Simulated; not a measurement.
# Stretching the linear Cu chain

Aim: how do moment and conductance of the linear Cu chain follow its length?

Program: an electronic-structure code. Level of theory: DFT PBEsol, plane waves, PAW; relaxation of a chain's period, in the first sound run; inputs show where later runs differ. Results are calculated unless marked as measured.

## 1. Starting point

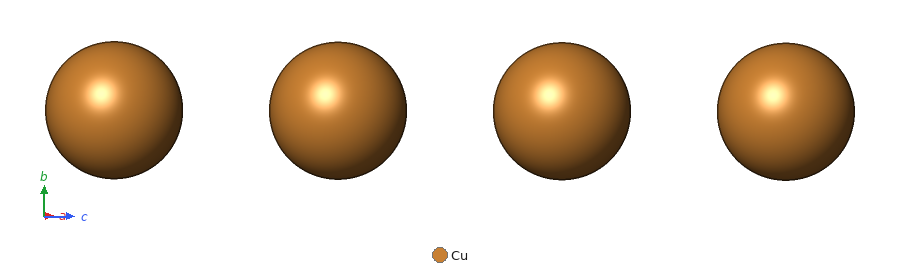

The cell as given, from the side, with the c axis across the page (copper orange). 1×1×3 cells are drawn. Some periodic images of atoms are drawn too.

The cell holds 1 atom: 1 Cu. Its edges and angles: a = 7.500 Å, b = 7.500 Å, c = 2.455 Å, α = 90.0°, β = 90.0°, γ = 90.0°. Vacuum lies along a and b. The structure's axis is c.

## 2. Relaxation of atoms and period

Band widths follow the bond lengths, so the chain is relaxed first. The atoms and the third cell vector are free; the box across stays fixed as vacuum. Moments are seeded so that a magnetic state can form if it lies lower. A Fermi-Dirac smearing is set since the result may be a metal. The pressure printed is a third of the stress's trace over the whole box, vacuum included; only the stress along the axis is relaxed.

The input, input.yaml:

```yaml
crystal:
  lattice:
    - [7.5, 0.0, 0.0]
    - [0.0, 7.5, 0.0]
    - [0.0, 0.0, 2.4552]
  atoms:
    - { symbol: Cu, position: [0.5, 0.5, 0.0], spin: 0.5 }
magnetization:
  spin_polarized: true
kpoints:
  mp_grid: { grid: [1, 1, 33] }
scf:
  occupations: { method: fermi_dirac, width: 0.05 }
hamiltonian:
  xc: pbesol
relax:
  cell: { fix: [a, b, alpha, beta, gamma] }
  max_steps: 60
```

Run with:

```
$ dft run input.yaml --threads 4 --pin off --max-ram 8192MiB --backend cpu --events-out ev --progress --plain --runs-dir out
```

Numbers of over 12 decimals in the logs are rounded to 6 here.

Output:

```text
Engine: dft, x86_64-unknown-linux-gnu
Pseudopotentials: kind: paw
Pseudopotential: Cu, paw, valence charge 19, recommended cutoff 420 eV (normal), Cu.paw
Functional definition: PBEsol
  exchange = pbesol_x
  correlation = pbesol_c
Crystal: 1 atoms, lattice volume = 138.105 Å³
Basis set: ecut = 420 eV, 2681 PW (Γ), exchange–correlation on 108×108×36 points (8 copies of the dense FFT grid, shifted against one another)
Bands: 14, of which v1, the nominal top of the filled ones, is band 10 counted from 1 (9 counted from 0)
Symmetry: 16 space group operations
Space group: P4/mmm (ITA 123), of the structure as read, at distance tolerance 5.2e-5 Å
Magnetic group: BNS 123.339 (UNI 999), of the structure as read, at distance tolerance 5.2e-5 Å
k-points: 17 of 33
Non-local potential: Cu, projectors of the file, l = 0: 3, l = 1: 2, l = 2: 3, l = 3: 1
PAW form: soft (Blöchl's): semilocal exchange-correlation on the pseudo side does not see the compensation charge
PAW frozen core: Cu, regenerated for the run's functional, and the local potential with it (the file was generated under x = pbe(κ = 0.804, μ = 0.219515), c = pbe(β = 0.066725))
PAW one-centre angular grid: Cu, 590 points (default); XC on 64 Gauss nodes
Initial density: superposition of atomic densities (neutral atoms: chi_scale 0, normalization atom)
Starting moments: Σ|m| = 0.5 μB on 1 of 1 site
Initial wavefunctions: pseudopotential atomic-orbital guess
Functional: x = pbesol(κ = 0.804, μ = 0.123457), c = pbesol(β = 0.046)
SCF iter   1: F=—  HF=-6586.498395 eV  |F-HF|=—  |Δ(HF+E_count)|=         —  Δρ=2.98e-2 (↑2.98e-2 ↓2.02e-2)  dr2=2.08e0  dr2_m=4.67e-2  M=0.338 μB ∫|m|=0.350 μB  β_m=0.30  ethr=3.10e-3  ⟨swp⟩=5.0  Hψ=2654  notcnv=0
preconditioner: auto → LDOS  [metal: Δε(μ)=0.028 eV  Ē_g=6.009 eV  σ=0.050 eV  W_gap=0.14  n_scr=20 (ndim 8)  ℏωp=10.5 eV  f_vac=0.741  D(μ)=2.71/eV (n_scr^D=20)]
spin=Collinear: LDOS preconditioning applied to the charge; magnetization (m = ρ↑ − ρ↓) channel mixes plain (no charge-response kernel on spin).
SCF iter   2: F=—  HF=-6586.267843 eV  |F-HF|=—  |Δ(HF+E_count)|=   2.31e-1  Δρ=1.74e-2 (↑1.74e-2 ↓5.14e-3)  dr2=2.28e-1  dr2_m=1.39e-1  M=0.175 μB ∫|m|=0.199 μB  β_m=0.30  ethr=3.10e-3  ⟨swp⟩=2.0  Hψ=1058  notcnv=0  defer=6
SCF iter   3: F=—  HF=-6586.260168 eV  |F-HF|=—  |Δ(HF+E_count)|=   7.67e-3  Δρ=1.28e-2 (↑1.28e-2 ↓4.91e-3)  dr2=1.01e-1  dr2_m=9.25e-2  M=0.151 μB ∫|m|=0.172 μB  β_m=0.30  ethr=1.20e-3  ⟨swp⟩=1.0  Hψ=470  notcnv=0  defer=6
SCF iter   4: F=—  HF=-6586.264267 eV  |F-HF|=—  |Δ(HF+E_count)|=   4.10e-3  Δρ=8.75e-3 (↑8.00e-3 ↓8.75e-3)  dr2=6.71e-3  dr2_m=8.73e-2  M=0.111 μB ∫|m|=0.119 μB  β_m=0.30  ethr=5.30e-4  ⟨swp⟩=2.0  Hψ=612  notcnv=0  defer=6
SCF iter   5: F=—  HF=-6586.286966 eV  |F-HF|=—  |Δ(HF+E_count)|=   2.27e-2  Δρ=7.89e-3 (↑6.14e-3 ↓7.89e-3)  dr2=2.95e-3  dr2_m=6.21e-2  M=0.084 μB ∫|m|=0.094 μB  β_m=0.30  ethr=3.53e-5  ⟨swp⟩=2.1  Hψ=816  notcnv=0  defer=6
SCF iter   6: F=—  HF=-6586.290731 eV  |F-HF|=—  |Δ(HF+E_count)|=   3.76e-3  Δρ=6.23e-3 (↑4.62e-3 ↓6.23e-3)  dr2=2.56e-3  dr2_m=3.71e-2  M=0.074 μB ∫|m|=0.083 μB  β_m=0.30  ethr=1.56e-5  ⟨swp⟩=1.8  Hψ=547  notcnv=0  defer=6
SCF iter   7: F=—  HF=-6586.292960 eV  |F-HF|=—  |Δ(HF+E_count)|=   2.23e-3  Δρ=4.27e-3 (↑4.27e-3 ↓2.59e-3)  dr2=2.73e-3  dr2_m=1.49e-2  M=0.085 μB ∫|m|=0.091 μB  β_m=0.30  ethr=1.35e-5  ⟨swp⟩=2.0  Hψ=791  notcnv=0  defer=6
SCF iter   8: F=—  HF=-6586.293643 eV  |F-HF|=—  |Δ(HF+E_count)|=   6.83e-4  Δρ=3.59e-3 (↑2.94e-3 ↓3.59e-3)  dr2=3.96e-4  dr2_m=1.35e-2  M=0.065 μB ∫|m|=0.072 μB  β_m=0.30  ethr=1.35e-5  ⟨swp⟩=2.0  Hψ=669  notcnv=0  defer=6
SCF iter   9: F=—  HF=-6586.294346 eV  |F-HF|=—  |Δ(HF+E_count)|=   7.03e-4  Δρ=2.77e-3 (↑2.34e-3 ↓2.77e-3)  dr2=1.84e-4  dr2_m=8.26e-3  M=0.060 μB ∫|m|=0.066 μB  β_m=0.30  ethr=2.08e-6  ⟨swp⟩=1.9  Hψ=663  notcnv=0  defer=7
Mixer restart at iter 9: flushing history
spin-set hold released at iteration 9 (site moments contracting): the magnetisation degrees of freedom join the quasi-Newton model from the next iteration; the mixer history was flushed
SCF iter  10: F=—  HF=-6586.294793 eV  |F-HF|=—  |Δ(HF+E_count)|=   4.47e-4  Δρ=2.23e-3 (↑1.88e-3 ↓2.23e-3)  dr2=1.35e-4  dr2_m=5.34e-3  M=0.055 μB ∫|m|=0.061 μB  β_m=0.52  ethr=9.66e-7  ⟨swp⟩=1.9  Hψ=647  notcnv=0  defer=7
SCF iter  11: F=—  HF=-6586.295678 eV  |F-HF|=—  |Δ(HF+E_count)|=   8.85e-4  Δρ=9.13e-4 (↑5.33e-4 ↓9.13e-4)  dr2=1.52e-4  dr2_m=6.60e-4  M=0.031 μB ∫|m|=0.035 μB  β_m=0.64  ethr=7.09e-7  ⟨swp⟩=2.2  Hψ=880  notcnv=0  defer=7
SCF iter  12: F=—  HF=-6586.295817 eV  |F-HF|=—  |Δ(HF+E_count)|=   1.39e-4  Δρ=4.28e-4 (↑4.28e-4 ↓9.78e-5)  dr2=9.40e-5  dr2_m=7.95e-5  M=0.018 μB ∫|m|=0.020 μB  β_m=0.59  ethr=7.09e-7  ⟨swp⟩=2.0  Hψ=689  notcnv=0  defer=7
SCF iter  13: F=—  HF=-6586.295859 eV  |F-HF|=—  |Δ(HF+E_count)|=   4.17e-5  Δρ=2.06e-4 (↑2.06e-4 ↓1.38e-4)  dr2=3.79e-6  dr2_m=3.71e-5  M=0.013 μB ∫|m|=0.014 μB  β_m=0.80  ethr=4.95e-7  ⟨swp⟩=1.9  Hψ=652  notcnv=0  defer=7
SCF iter  14: F=—  HF=-6586.295901 eV  |F-HF|=—  |Δ(HF+E_count)|=   4.27e-5  Δρ=1.55e-4 (↑1.41e-4 ↓1.55e-4)  dr2=7.79e-5  dr2_m=1.35e-7  M=0.000 μB ∫|m|=0.000 μB  β_m=0.80  ethr=1.99e-8  ⟨swp⟩=2.2  Hψ=939  notcnv=0  defer=7
SCF iter  15: F=—  HF=-6586.295892 eV  |F-HF|=—  |Δ(HF+E_count)|=   9.34e-6  Δρ=2.01e-5 (↑2.01e-5 ↓4.66e-6)  dr2=6.51e-7  dr2_m=9.61e-8  M=0.001 μB ∫|m|=0.001 μB  β_m=0.87  ethr=1.99e-8  ⟨swp⟩=2.0  Hψ=782  notcnv=0  defer=7
SCF iter  16: F=—  HF=-6586.295893 eV  |F-HF|=—  |Δ(HF+E_count)|=   4.64e-7  Δρ=1.01e-5 (↑4.82e-6 ↓1.01e-5)  dr2=2.38e-8  dr2_m=6.91e-8  M=0.000 μB ∫|m|=0.001 μB  β_m=0.93  ethr=5.26e-10  ⟨swp⟩=2.1  Hψ=1613  notcnv=0
SCF iter  17: F=—  HF=-6586.295893 eV  |F-HF|=—  |Δ(HF+E_count)|=   4.42e-8  Δρ=2.36e-6 (↑2.36e-6 ↓1.29e-6)  dr2=1.14e-9  dr2_m=4.19e-9  M=0.000 μB ∫|m|=0.000 μB  β_m=0.97  ethr=1.25e-10  ⟨swp⟩=3.4  Hψ=1285  notcnv=0
SCF iter  18: F=—  HF=-6586.295893 eV  |F-HF|=—  |Δ(HF+E_count)|=   2.07e-9  Δρ=9.56e-7 (↑9.56e-7 ↓2.21e-7)  dr2=5.11e-10  dr2_m=4.29e-10  M=0.000 μB ∫|m|=0.000 μB  β_m=0.98  ethr=5.98e-12  ⟨swp⟩=2.9  Hψ=1040  notcnv=0
SCF iter  19: F=-6586.295893 eV  HF=-6586.295893 eV  |F-HF|=1.27e-11  |Δ(HF+E_count)|=  1.68e-10  Δρ=1.31e-7 (↑1.31e-7 ↓2.55e-8)  dr2=2.02e-11  dr2_m=3.99e-12  M=0.000 μB ∫|m|=0.000 μB  ethr=2.69e-12  ⟨swp⟩=2.1  Hψ=939  notcnv=0
[...]
iter 11 did not close the SCF: its close was put off for a magnetic moment that had not settled (scf_convergence_deferred on its scf_iter line)
SCF iter  11: F=-6586.390887 eV  HF=-6586.390887 eV  |F-HF|=3.77e-10  |Δ(HF+E_count)|=   2.48e-8  Δρ=2.10e-6 (↑1.91e-6 ↓2.10e-6)  dr2=9.12e-10  dr2_m=4.49e-9  M=0.000 μB ∫|m|=0.000 μB  β_m=0.90  ethr=7.02e-11  ⟨swp⟩=2.1  Hψ=1749  notcnv=0
iter 12 did not close the SCF: its close was put off for a magnetic moment that had not settled (scf_convergence_deferred on its scf_iter line)
SCF iter  12: F=-6586.390887 eV  HF=-6586.390887 eV  |F-HF|=5.46e-12  |Δ(HF+E_count)|=   6.90e-9  Δρ=4.94e-7 (↑2.86e-7 ↓4.94e-7)  dr2=6.31e-11  dr2_m=1.64e-10  M=0.000 μB ∫|m|=0.000 μB  β_m=0.95  ethr=4.80e-12  ⟨swp⟩=1.8  Hψ=1689  notcnv=0
SCF iter  13: F=-6586.390887 eV  HF=-6586.390887 eV  |F-HF|=5.46e-12  |Δ(HF+E_count)|=  2.75e-10  Δρ=5.55e-8 (↑5.55e-8 ↓2.52e-8)  dr2=1.40e-12  dr2_m=1.73e-12  M=0.000 μB ∫|m|=0.000 μB  ethr=1.00e-12  ⟨swp⟩=1.6  Hψ=1457  notcnv=0
the starting moments were not kept: the SCF closed with an absolute magnetisation of 9.3e-6 μB, where they sum to 0.5 μB in size (1 site). That is at most 0.1 of that sum. Measured as dr2_m measures the in/out step, that magnetisation stands 2.2e-10 eV from none, at or under the dr2_threshold of 1.0e-7 eV: it is no larger than a step whose dr2_m would equal this threshold.
SCF 3 converged in 13 iterations: F = -6586.390887 eV  dr2 = 1.40e-12
relax step   3: F+E_penalty+E_count = -6586.39088676 eV  Δ(F+E_penalty+E_count) = -4.379e-2 eV  max|allowed force component| = 0.000e0 eV/Å  Δτ_max = 0.0000 Å  P = -0.102 GPa  Ω = 127.337 Å³  energy of the carried Pulay correction = +8.882e-4 eV  fix = [a, b, alpha, beta, gamma]  reactions: a -0.096, b -0.096 GPa  (13 SCF iters, dr2 threshold 1.00e-7 eV, accepted)
[...]
relax step   4: F+E_penalty+E_count = -6586.39103992 eV  Δ(F+E_penalty+E_count) = -1.532e-4 eV  max|allowed force component| = 0.000e0 eV/Å  Δτ_max = 0.0000 Å  P = -0.050 GPa  Ω = 126.860 Å³  energy of the carried Pulay correction = +9.285e-4 eV  fix = [a, b, alpha, beta, gamma]  reactions: a -0.096, b -0.096 GPa  (10 SCF iters, dr2 threshold 3.30e-8 eV, accepted)
Basis set: ecut = 420 eV, 2479 PW (Γ), exchange–correlation on 108×108×32 points (8 copies of the dense FFT grid, shifted against one another)
Initial wavefunctions: pseudopotential atomic-orbital guess (no wavefunctions were taken with the density)
iter 1 solved again at ethr=2.23e-7 eV; its pass at ethr=3.10e-3 eV (dr2=4.24e-5 eV) is discarded
SCF iter   1: F=—  HF=-6586.390095 eV  |F-HF|=—  |Δ(HF+E_count)|=         —  Δρ=5.09e-5 (↑5.09e-5 ↓5.09e-5)  dr2=1.97e-6  dr2_m=6.58e-12  M=-0.000 μB ∫|m|=0.000 μB  β_m=0.30  ethr=2.23e-7  ⟨swp⟩=3.4  Hψ=3990  notcnv=0
preconditioner: auto → LDOS  [metal: Δε(μ)=0.108 eV  Ē_g=7.234 eV  σ=0.050 eV  W_gap=0.48  n_scr=20 (ndim 8)  ℏωp=10.9 eV  f_vac=0.756  D(μ)=1.80/eV (n_scr^D=8)]
spin=Collinear: LDOS preconditioning applied to the charge; magnetization (m = ρ↑ − ρ↓) channel mixes plain (no charge-response kernel on spin).
SCF iter   2: F=—  HF=-6586.390098 eV  |F-HF|=—  |Δ(HF+E_count)|=   3.09e-6  Δρ=7.51e-5 (↑7.51e-5 ↓7.51e-5)  dr2=1.61e-5  dr2_m=4.43e-12  M=-0.000 μB ∫|m|=0.000 μB  β_m=0.30  ethr=1.04e-8  ⟨swp⟩=2.0  Hψ=762  notcnv=0
SCF iter   3: F=—  HF=-6586.390099 eV  |F-HF|=—  |Δ(HF+E_count)|=   1.84e-7  Δρ=5.36e-5 (↑5.36e-5 ↓5.36e-5)  dr2=8.79e-6  dr2_m=2.85e-12  M=-0.000 μB ∫|m|=0.000 μB  β_m=0.65  ethr=1.04e-8  ⟨swp⟩=1.6  Hψ=600  notcnv=0
SCF iter   4: F=—  HF=-6586.390099 eV  |F-HF|=—  |Δ(HF+E_count)|=   1.12e-8  Δρ=1.84e-5 (↑1.84e-5 ↓1.84e-5)  dr2=1.46e-6  dr2_m=2.35e-13  M=-0.000 μB ∫|m|=0.000 μB  β_m=0.62  ethr=1.04e-8  ⟨swp⟩=1.6  Hψ=552  notcnv=0
SCF iter   5: F=—  HF=-6586.390099 eV  |F-HF|=—  |Δ(HF+E_count)|=   3.20e-7  Δρ=1.13e-6 (↑1.12e-6 ↓1.13e-6)  dr2=3.48e-9  dr2_m=1.05e-13  M=-0.000 μB ∫|m|=0.000 μB  β_m=0.77  ethr=7.66e-9  ⟨swp⟩=2.5  Hψ=704  notcnv=0
SCF iter   6: F=—  HF=-6586.390099 eV  |F-HF|=—  |Δ(HF+E_count)|=   1.06e-8  Δρ=4.57e-7 (↑4.57e-7 ↓4.46e-7)  dr2=4.56e-10  dr2_m=8.98e-14  M=-0.000 μB ∫|m|=0.000 μB  β_m=0.88  ethr=1.83e-11  ⟨swp⟩=2.0  Hψ=652  notcnv=0
SCF iter   7: F=—  HF=-6586.390099 eV  |F-HF|=—  |Δ(HF+E_count)|=   2.71e-8  Δρ=8.78e-8 (↑8.78e-8 ↓7.53e-8)  dr2=1.66e-11  dr2_m=8.13e-14  M=-0.000 μB ∫|m|=0.000 μB  β_m=0.92  ethr=2.40e-12  ⟨swp⟩=2.2  Hψ=622  notcnv=0
SCF iter   8: F=-6586.390099 eV  HF=-6586.390099 eV  |F-HF|=5.46e-12  |Δ(HF+E_count)|=  7.28e-12  Δρ=1.31e-8 (↑6.01e-9 ↓1.31e-8)  dr2=1.21e-13  dr2_m=7.19e-14  M=-0.000 μB ∫|m|=0.000 μB  ethr=1.00e-12  ⟨swp⟩=4.9  Hψ=1644  notcnv=0
the starting moments were not kept: the SCF closed with an absolute magnetisation of 2.2e-6 μB, where they sum to 0.5 μB in size (1 site). That is at most 0.1 of that sum.
SCF 5 converged in 8 iterations: F = -6586.390099 eV  dr2 = 1.21e-13
relax step   5: F+E_penalty+E_count = -6586.39009895 eV  Δ(F+E_penalty+E_count) = +9.410e-4 eV  max|allowed force component| = 0.000e0 eV/Å  Δτ_max = 0.0000 Å  P = -0.051 GPa  Ω = 126.860 Å³  fix = [a, b, alpha, beta, gamma]  reactions: a -0.094, b -0.094 GPa  stress off target by 3.57e-2 GPa on what of the cell is left free  SCF on the basis re-selected at this cell (its energy is not comparable with the rows above)  (8 SCF iters)
basis re-selected at this cell: Δ(F+E_penalty+E_count) = +9.410e-4 eV, ΔP = -0.000 GPa vs the last step (what re-selecting the basis moved, of the pressure what is left beyond the Pulay correction that the steps carried, after the strain that the cell walked since its last selection, with what the two solves' SCF thresholds leave and, on support functions, any second-order correction that the steps lacked; it is no measure of the basis error at this ecutwfc). The dense FFT grid was sized anew with the basis: this SCF ran on 54×54×16 points, the steps before it on 54×54×18, so part of this shift can come from that change (see relax.cell in the input reference). [rest of the remark cut]
SCF converged after 8 iterations
Magnetization: -0.0000 μB (9.5000 up, 9.5000 down)
Absolute magnetization: 0.0000 μB (∫|ρ↑−ρ↓|, with the PAW one-centre terms)
Spin contamination: 0.0000 ħ² per cell (⟨S²⟩ above its minimum at these occupations)
Per-site moments (μB) at R_I (Å): [(-2.129745744863902e-6, 0.930308)]
Free energy (F): -6586.390099 eV
Harris-Foulkes:  -6586.390099 eV  (|F-HF|=5.46e-12)
Internal energy: -6586.374396 eV  (E = F + TS)
E sigma→0 (E₀):  -6586.382248 eV
Entropy (-TS):   -0.015703 eV (-15.703 meV/atom)
Fermi energy:    -3.296299 eV
--- Per-component energies (eV) ---
  E_band       = -702.309087
  E_kinetic    = 300.417060
  E_local      = -9272.959411  (includes V_loc(G=0)·N_el)
  E_nonlocal   = 403.066896
  E_hartree    = 4222.977950
  E_xc         = -85.077187
  E_vxc        = -110.051244  (∫ρ·V_xc dr)
  E_paw        = -1636.765316  (= ΣΔE_a)
  E_vpaw       = -468.738582  (= ΣTr[D̂ρ^β])
  E_aug_tail   = 0.000258  (compensation charges beyond the density's cutoff)
  E_ewald      = -518.240848
  E_core_change = 0.206202  (= ΣΔE_core)
  E_smearing   = -0.015703  (= −TS)
  E_closure    = 0.000000  (closes the sum)
  Σ components = -6586.390099   (vs F -6586.390099, Δ=0.00e0)
--- Forces (eV/Å), atoms counted from 1 ---
  atom   1  Cu     0.00000000     0.00000000     0.00000000
  max |Σ_I F_I| component: 1.51e-28 eV/Å
--- Stress (GPa, compression-positive) ---
       -0.094046       0.000000       0.000000
        0.000000      -0.094046       0.000000
        0.000000       0.000000       0.035717
  P = ⅓ Tr σ = -0.0508 GPa (-0.508 kbar)
--- Relaxed structure (4 steps of the walk, 4 accepted, 1 SCFs on fresh bases) ---
  F+E_penalty+E_count = -6586.39009895 eV   max|allowed force component| = 0.000e0 eV/Å   (the final SCF, on the basis selected at the relaxed cell)
  cell:  # Å, volume = 126.8602 Å³
    - [7.5, 0.0, 0.0]
    - [0.0, 7.5, 0.0]
    - [0.0, 0.0, 2.255292]
  atoms:
    - { symbol: Cu, position: [0.5, 0.5, 0.0] }
```

The job ended after 25 s (4 threads of Intel Xeon Platinum 8488C (Sapphire Rapids), shared host; peak memory 0.47 GiB).

The steps of the relaxation:

```tsv
step	energy less that of the first step (eV)	largest force component (eV/Å)	pressure (GPa)	volume (Å³)
1	0.0000	0.0000	-0.84	138.10
2	-0.0512	0.0000	-0.65	134.15
3	-0.0950	0.0000	-0.10	127.34
4	-0.0951	0.0000	-0.05	126.86
5*	-0.0942	0.0000	-0.05	126.86
```

Relaxation steps marked * repeat the geometry before them on a plane-wave basis chosen anew for their cell, so energy and pressure can jump there.

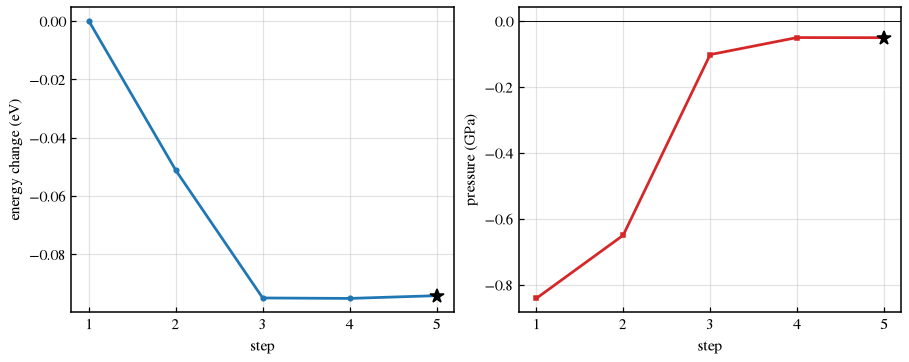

Energy and pressure along the relaxation. Stars mark steps on a basis chosen anew.

```tsv
cell as run	before	after	change
c (Å)	2.455	2.255	-8.1 %
```

Final coordinates:

```cif
data_structure
_symmetry_space_group_name_H-M 'P 1'
_symmetry_Int_Tables_number 1
_cell_length_a 7.5000
_cell_length_b 7.5000
_cell_length_c 2.2553
_cell_angle_alpha 90.000
_cell_angle_beta 90.000
_cell_angle_gamma 90.000
_cell_volume 126.86
loop_
_atom_site_label
_atom_site_type_symbol
_atom_site_fract_x
_atom_site_fract_y
_atom_site_fract_z
_atom_site_occupancy
Cu1 Cu 0.50000 0.50000 0.00000 1
```

This step gave:

| Item | Value |
| --- | --- |
| energy at zero smearing | -6586.3822 eV |
| cell length along the wire | 2.255 Å |

The cell's length comes to 2.255 Å with no moment.

[end of part 1 of 3]

[Logs are printed without paths, hosts, clocks, repeated set-up lines and the standing remarks that a program may print on its own settings, such as how far it seeks lower states.]

[Hosts, paths, dates, database ids (printed as entryN), source tags and the programs' standing remarks are cut or masked in the printed files.]
